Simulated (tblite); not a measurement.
# Geometry relaxation, with input and output: C₆H₁₃Si (charge −1)

System: C₆H₁₃Si, charge −1, SMILES C=CC[SiH-]CCC.
Method: GFN2-xTB geometry optimisation, gas phase (tblite 0.8.0).

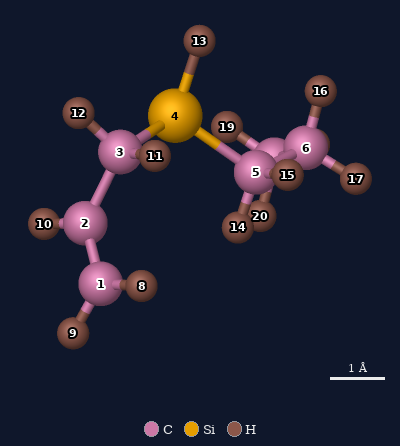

**Figure 1.** The structure as given in the input (ball-and-stick view, seen at an oblique angle; atoms are numbered from 1 in the order of the input).

**Input file**
```
{"job": {"xc": "GFN2-xTB", "basis": "xTB", "kind": "relax"}, "charge": -1, "multiplicity": 1}
C      3.164100     1.041000    -0.178800
C      2.503700    -0.037900    -0.629900
C      1.968500    -1.119300     0.282600
Si     0.093100    -1.274400     0.239500
C     -0.751600     0.234600     0.961400
C     -2.287400     0.225700     0.994800
C     -2.929100     0.411200    -0.373500
H      3.318600     1.229000     0.885500
H      3.550800     1.777100    -0.872700
H      2.390200    -0.181100    -1.690300
H      2.273100    -0.949100     1.313900
H      2.397600    -2.074700    -0.023700
H     -0.327500    -2.483100     1.026000
H     -0.404500     1.121600     0.403300
H     -0.389600     0.361400     1.984200
H     -2.655100    -0.696700     1.469700
H     -2.612400     1.055700     1.642500
H     -4.019100     0.461900    -0.263900
H     -2.706800    -0.425800    -1.031700
H     -2.581700     1.333500    -0.840300
```

The first line tells a small driver script what to run in tblite; the rest is the geometry in Å.

Machine: 1 CPU thread, shared host.

Launched with:
```bash
OMP_NUM_THREADS=1 python <driver script> task.json out
```

**What the program printed**
```
step      E/eV     max force
  0    -578.86777    2.536
  1    -579.01078    1.821
  2    -579.12771    1.088
  3    -579.19428    0.684
  4    -579.21996    0.444
  5    -579.23409    0.274
  6    -579.24805    0.316
  7    -579.26025    0.364
  8    -579.27564    0.355
  9    -579.28841    0.284
 10    -579.29592    0.173
 11    -579.29983    0.171
 12    -579.30328    0.164
 13    -579.30627    0.154
 14    -579.30852    0.111
 15    -579.31039    0.094
 16    -579.31226    0.110
 17    -579.31413    0.141
 18    -579.31594    0.143
 19    -579.31781    0.114
 20    -579.31984    0.100
 21    -579.32192    0.156
 22    -579.32404    0.181
 23    -579.32607    0.137
 24    -579.32775    0.126
 25    -579.32903    0.086
 26    -579.32992    0.077
 27    -579.33068    0.071
 28    -579.33150    0.077
 29    -579.33227    0.061
 30    -579.33282    0.050
 31    -579.33322    0.052
 32    -579.33370    0.081
 33    -579.33436    0.094
 34    -579.33514    0.077
 35    -579.33581    0.056
 36    -579.33629    0.045
 37    -579.33672    0.059
 38    -579.33720    0.058
 39    -579.33770    0.046
 40    -579.33814    0.052
 41    -579.33855    0.044
 42    -579.33898    0.051
 43    -579.33939    0.048
 44    -579.33973    0.040
 45    -579.34001    0.039
 46    -579.34001    0.039
 47    -579.34014    0.032
 48    -579.34048    0.027
 49    -579.34059    0.028
 50    -579.34090    0.035
 51    -579.34108    0.037
 52    -579.34126    0.032
 53    -579.34143    0.031
 54    -579.34160    0.027
 55    -579.34176    0.029
 56    -579.34191    0.027
 57    -579.34206    0.029
 58    -579.34220    0.026
 59    -579.34232    0.022
 60    -579.34242    0.023
 61    -579.34252    0.020
 62    -579.34262    0.022
 63    -579.34274    0.025
 64    -579.34288    0.033
 65    -579.34304    0.041
 66    -579.34317    0.030
 67    -579.34329    0.026
 68    -579.34341    0.026
 69    -579.34356    0.043
 70    -579.34373    0.046
 71    -579.34389    0.029
 72    -579.34400    0.023
 73    -579.34409    0.024
 74    -579.34418    0.028
 75    -579.34426    0.023
 76    -579.34434    0.021
 77    -579.34442    0.021
 78    -579.34450    0.027
 79    -579.34459    0.028
 80    -579.34470    0.024
 81    -579.34481    0.027
 82    -579.34493    0.030
 83    -579.34507    0.030
 84    -579.34521    0.032
 85    -579.34533    0.037
 86    -579.34542    0.028
 87    -579.34548    0.020
 88    -579.34553    0.019
 89    -579.34558    0.023
 90    -579.34564    0.024
 91    -579.34570    0.022
 92    -579.34575    0.015
 93    -579.34578    0.011
 94    -579.34579    0.009
 95    -579.34580    0.011
 96    -579.34582    0.009
 97    -579.34583    0.008
 98    -579.34584    0.009
 99    -579.34584    0.008
100    -579.34585    0.007
101    -579.34586    0.005
102    -579.34587    0.007
103    -579.34587    0.008
104    -579.34588    0.009
105    -579.34590    0.010
106    -579.34592    0.010
107    -579.34594    0.009
108    -579.34596    0.009
109    -579.34597    0.008
110    -579.34599    0.009
111    -579.34600    0.010
112    -579.34601    0.009
113    -579.34602    0.007
114    -579.34604    0.006
115    -579.34605    0.008
116    -579.34607    0.013
117    -579.34609    0.016
118    -579.34612    0.012
119    -579.34614    0.011
120    -579.34615    0.009
121    -579.34616    0.009
122    -579.34617    0.008
123    -579.34618    0.006
124    -579.34619    0.006
125    -579.34619    0.005
126    -579.34620    0.005
127    -579.34621    0.006
128    -579.34621    0.006
129    -579.34622    0.006
130    -579.34623    0.006
131    -579.34623    0.006
132    -579.34624    0.007
133    -579.34625    0.007
134    -579.34626    0.008
135    -579.34628    0.010
136    -579.34629    0.010
137    -579.34632    0.010
138    -579.34634    0.010
139    -579.34636    0.008
140    -579.34637    0.008
141    -579.34638    0.007
142    -579.34639    0.005
143    -579.34640    0.006
144    -579.34640    0.006
145    -579.34641    0.005
146    -579.34642    0.005
147    -579.34642    0.005
148    -579.34643    0.006
149    -579.34643    0.006
150    -579.34644    0.006
151    -579.34645    0.005
152    -579.34645    0.005
153    -579.34646    0.004
```

**Trajectory as extended XYZ (Å, eV, eV/Å), 5 of the 12 frames kept, from step=0 to step=153**
```
20
Properties=species:S:1:pos:R:3:forces:R:3 step=0 energy=-578.86777
C     3.1641    1.0410   -0.1788   -0.4750  -0.6630  -0.2610
C     2.5037   -0.0379   -0.6299    0.3430  -0.1660   1.7850
C     1.9685   -1.1193    0.2826    0.6820   0.8750  -0.4700
Si    0.0931   -1.2744    0.2395   -1.4570  -1.2430  -1.6620
C    -0.7516    0.2346    0.9614   -0.0200   0.3130   0.1590
C    -2.2874    0.2257    0.9948    0.6150   0.0510   0.1050
C    -2.9291    0.4112   -0.3735   -0.2500  -0.1670   0.0610
H     3.3186    1.2290    0.8855   -0.0540  -0.0650  -0.4310
H     3.5508    1.7771   -0.8727   -0.0280   0.0990   0.1590
H     2.3902   -0.1811   -1.6903   -0.1800  -0.1370  -0.0900
H     2.2731   -0.9491    1.3139    0.4690   0.2550   0.1680
H     2.3976   -2.0747   -0.0237   -0.2060  -0.0350  -0.0860
H    -0.3275   -2.4831    1.0260    0.4350   0.6430   0.1280
H    -0.4045    1.1216    0.4033   -0.1990  -0.1680   0.1770
H    -0.3896    0.3614    1.9842   -0.1170   0.3120   0.4130
H    -2.6551   -0.6967    1.4697    0.1950   0.0640  -0.2520
H    -2.6124    1.0557    1.6425   -0.0880   0.0100  -0.0310
H    -4.0191    0.4619   -0.2639    0.0820   0.0890  -0.0320
H    -2.7068   -0.4258   -1.0317    0.2440   0.0390   0.1100
H    -2.5817    1.3335   -0.8403    0.0090  -0.1070   0.0510
20
Properties=species:S:1:pos:R:3:forces:R:3 step=41 energy=-579.33855
C     3.0313    1.0315   -0.1547    0.0080   0.0010  -0.0040
C     2.4810   -0.1075   -0.5659   -0.0060   0.0210  -0.0230
C     1.8926   -1.1394    0.2750    0.0050   0.0210  -0.0110
Si   -0.0335   -1.2243   -0.0210   -0.0230   0.0060  -0.0010
C    -0.6774    0.3054    0.9357    0.0150  -0.0130   0.0020
C    -2.1916    0.2527    1.0274    0.0060  -0.0060  -0.0240
C    -2.8281    0.3727   -0.3494   -0.0130   0.0110   0.0070
H     3.1424    1.2621    0.8960   -0.0190   0.0000  -0.0310
H     3.3798    1.7902   -0.8438   -0.0170  -0.0150   0.0310
H     2.3834   -0.2859   -1.6338    0.0300   0.0010   0.0150
H     2.1583   -0.9793    1.3263   -0.0110  -0.0420  -0.0050
H     2.2402   -2.1293   -0.0331    0.0010   0.0240   0.0270
H    -0.3419   -2.2951    0.9851   -0.0010   0.0040   0.0130
H    -0.3910    1.2338    0.4275    0.0350  -0.0140  -0.0060
H    -0.2672    0.3746    1.9550    0.0020   0.0020   0.0130
H    -2.4862   -0.7070    1.4664    0.0010   0.0180   0.0020
H    -2.5856    1.0490    1.6821    0.0140  -0.0260  -0.0320
H    -3.9169    0.3151   -0.2977   -0.0090  -0.0140   0.0160
H    -2.4409   -0.4317   -0.9729   -0.0130   0.0270   0.0140
H    -2.5538    1.3231   -0.8058   -0.0050  -0.0070  -0.0040
20
Properties=species:S:1:pos:R:3:forces:R:3 step=83 energy=-579.34507
C     2.9523    1.0499   -0.1250   -0.0030   0.0000  -0.0010
C     2.4915   -0.1224   -0.5534   -0.0090   0.0060  -0.0110
C     1.8987   -1.1695    0.2650    0.0280   0.0110   0.0020
Si   -0.0290   -1.2650   -0.0385   -0.0160   0.0100  -0.0050
C    -0.6431    0.2913    0.8928    0.0030   0.0180   0.0060
C    -2.1557    0.2728    1.0202    0.0030   0.0020  -0.0100
C    -2.8369    0.3910   -0.3347   -0.0030  -0.0090  -0.0060
H     2.9679    1.3044    0.9254   -0.0010  -0.0110  -0.0170
H     3.3096    1.8160   -0.8003   -0.0120  -0.0090   0.0130
H     2.4833   -0.3198   -1.6223    0.0020   0.0010   0.0050
H     2.1422   -1.0172    1.3222   -0.0220  -0.0160   0.0120
H     2.2637   -2.1534   -0.0403   -0.0010   0.0100   0.0010
H    -0.3387   -2.3140    0.9914    0.0010   0.0050   0.0050
H    -0.3442    1.1987    0.3555    0.0040   0.0100  -0.0100
H    -0.2126    0.3807    1.9023    0.0090  -0.0140   0.0110
H    -2.4584   -0.6743    1.4807    0.0030   0.0140   0.0030
H    -2.5155    1.0859    1.6725    0.0130  -0.0170   0.0040
H    -3.9222    0.3180   -0.2424   -0.0050   0.0000   0.0000
H    -2.4658   -0.4078   -0.9730    0.0030  -0.0050  -0.0090
H    -2.5924    1.3455   -0.7996    0.0060  -0.0080   0.0060
20
Properties=species:S:1:pos:R:3:forces:R:3 step=111 energy=-579.34600
C     2.9192    1.0525   -0.1111    0.0000   0.0000   0.0020
C     2.4850   -0.1259   -0.5497    0.0000   0.0030   0.0010
C     1.8971   -1.1812    0.2607    0.0020   0.0030  -0.0020
Si   -0.0303   -1.2644   -0.0506    0.0050   0.0040  -0.0020
C    -0.6262    0.2992    0.8802   -0.0030   0.0010  -0.0020
C    -2.1375    0.2825    1.0197   -0.0010   0.0010   0.0000
C    -2.8290    0.3846   -0.3314    0.0010  -0.0010   0.0000
H     2.9166    1.2989    0.9408    0.0030   0.0050  -0.0040
H     3.2679    1.8302   -0.7768    0.0000  -0.0040   0.0020
H     2.4922   -0.3210   -1.6190   -0.0010   0.0030   0.0070
H     2.1301   -1.0357    1.3211    0.0000  -0.0090  -0.0040
H     2.2651   -2.1622   -0.0490   -0.0040   0.0020   0.0010
H    -0.3511   -2.3065    0.9825   -0.0010  -0.0040   0.0050
H    -0.3294    1.2043    0.3375    0.0020  -0.0010   0.0010
H    -0.1861    0.3875    1.8861   -0.0010  -0.0020  -0.0050
H    -2.4361   -0.6590    1.4934   -0.0010   0.0020   0.0020
H    -2.4910    1.1013    1.6677   -0.0010   0.0010  -0.0020
H    -3.9142    0.3186   -0.2307    0.0020   0.0010   0.0020
H    -2.4657   -0.4242   -0.9619   -0.0020  -0.0030  -0.0010
H    -2.5818    1.3310   -0.8109   -0.0010   0.0000   0.0010
20
Properties=species:S:1:pos:R:3:forces:R:3 step=153 energy=-579.34646
C     2.9121    1.0535   -0.0787    0.0020  -0.0010   0.0010
C     2.4732   -0.1134   -0.5427   -0.0020   0.0020  -0.0010
C     1.8962   -1.1916    0.2448    0.0030   0.0000   0.0000
Si   -0.0341   -1.2741   -0.0503   -0.0020  -0.0010   0.0010
C    -0.6179    0.3045    0.8621    0.0000   0.0020   0.0000
C    -2.1276    0.3007    1.0161    0.0000   0.0000   0.0000
C    -2.8328    0.3652   -0.3301   -0.0010   0.0000  -0.0020
H     2.9233    1.2738    0.9788    0.0020   0.0000  -0.0010
H     3.2522    1.8479   -0.7290   -0.0020  -0.0010   0.0010
H     2.4664   -0.2786   -1.6170    0.0030  -0.0010   0.0010
H     2.1392   -1.0753    1.3064   -0.0010   0.0010   0.0010
H     2.2635   -2.1633   -0.0937   -0.0010  -0.0010  -0.0020
H    -0.3498   -2.3020    0.9993   -0.0010   0.0000  -0.0010
H    -0.3205    1.1997    0.3034    0.0020   0.0000  -0.0020
H    -0.1685    0.4055    1.8624    0.0020   0.0010   0.0000
H    -2.4275   -0.6235    1.5221   -0.0010   0.0000   0.0030
H    -2.4692    1.1419    1.6414   -0.0020  -0.0010   0.0010
H    -3.9177    0.3269   -0.2146   -0.0020  -0.0030   0.0020
H    -2.4943   -0.4740   -0.9339    0.0010  -0.0010  -0.0020
H    -2.5714    1.2869   -0.8481    0.0000   0.0040   0.0000
```

**Summary**

| quantity | value |
| --- | --- |
| outcome | converged |
| total energy | −579.3465 eV |
| wall time | 1.3 s |
| peak memory | 0.21 GiB |

Hardware: one thread of Intel Xeon at 2.8 GHz. The machine was shared with other jobs.
